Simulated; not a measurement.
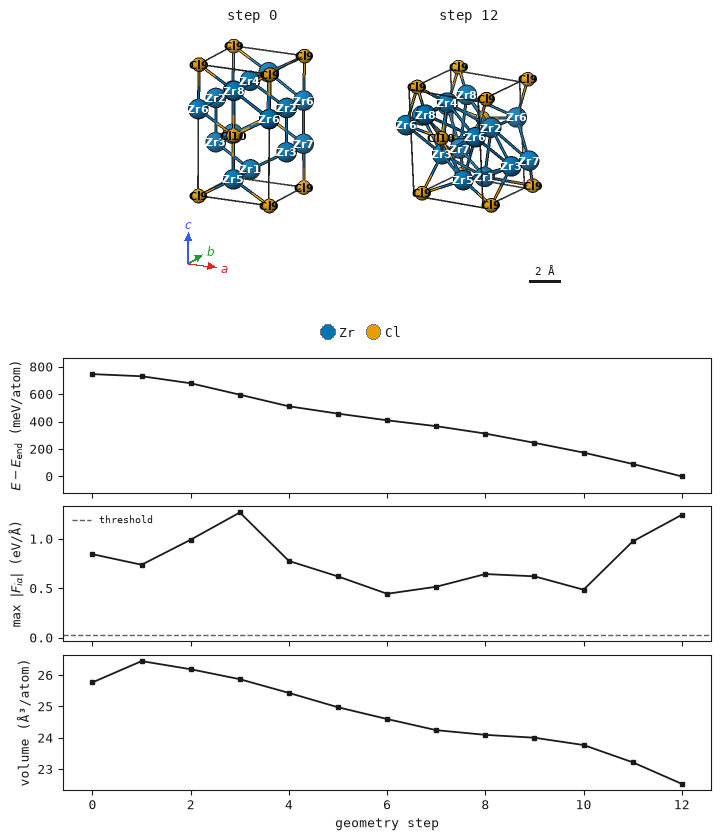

First and last geometry of a relaxation of a crystal of Zr$_{4}$Cl (a generated structure, set up in P1) (coarse preliminary run), with the history of the run. Style: ball-and-stick. Shown: the cell of the calculation, slightly off an axis.

Theory: DFT PBE, scalar-relativistic, plane waves, PAW. (plane-wave cutoff 420 eV; k-point mesh 4 × 4 × 4; occupations gaussian; smearing width 0.2 eV; no spin polarisation; cell and atoms relaxed; force threshold 0.025 eV/Å; at most 60 steps)

Did the run converge, and what did it change?

Answer. The run was cut off at its time limit before the relaxation converged, so the last structure is only a point on the way. The atom that moves furthest relative to the cell is Zr8 (1.43 Å along [−1 −1 0]). Largest moves by element: Zr 1.43 Å, Cl 1.08 Å. Cell: a 5.186 → 5.009 Å (−3.4 %), b 5.607 → 6.326 Å (+12.8 %), c 8.872 → 7.159 Å (−19.3 %), α 89.2° → 90.2°, β 91.4° → 96.6°, γ 92.1° → 88.9°. Volume −12.6 %. Near-neighbour distances that change, for instance: Zr2–Zr7 6.598 → 3.966 Å, Zr3–Zr6 6.538 → 4.053 Å, Zr2–Zr3 5.925 → 3.700 Å, Zr5–Zr6 5.081 → 3.158 Å. New near contacts form: Zr1–Zr2 (5.14 → 3.40 Å), Zr1–Zr7 (4.02 → 3.13 Å), Zr1–Zr7 (4.15 → 3.30 Å), Zr1–Zr8 (4.07 → 3.07 Å). Bond angles that change, for instance: Zr6–Cl10–Zr7 179.0° → 114.8°, Zr1–Zr3–Zr2 118.6° → 64.5°, Zr3–Zr2–Zr4 119.7° → 67.1°. The space group stays P1 (No. 1). After 12 geometry steps the energy has fallen by 746 meV per atom. Largest force component: 0.85 eV/Å at the start, 1.2 eV/Å at the end. The pressure goes from 1.37 to 0.96 GPa. Cost: 9.6 min on 1 thread of Intel(R) Xeon(R) Platinum 8488C (Sapphire Rapids), with other jobs on the host, peak memory 0.76 GiB.
